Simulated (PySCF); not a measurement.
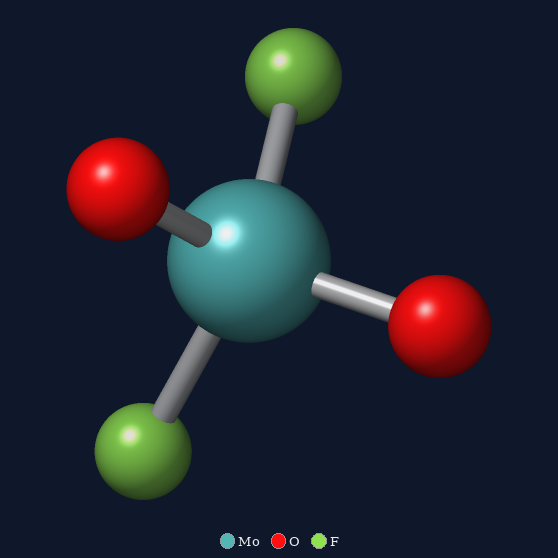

Rendered structure (ball-and-stick style).

Charge 0, singlet. Computed geometry: PBE/def2-SVP with core potentials optimisation.

Describe the molecule.

Formula MoO2F2. This geometry has C2v symmetry. Coordination: 1 Mo tetrahedral.

The search tried a few shapes and spins; others may lie lower.

Cost: the calculation behind this (5 atoms in its input) took 27 s (wall time) on 4 threads (processor not recorded).
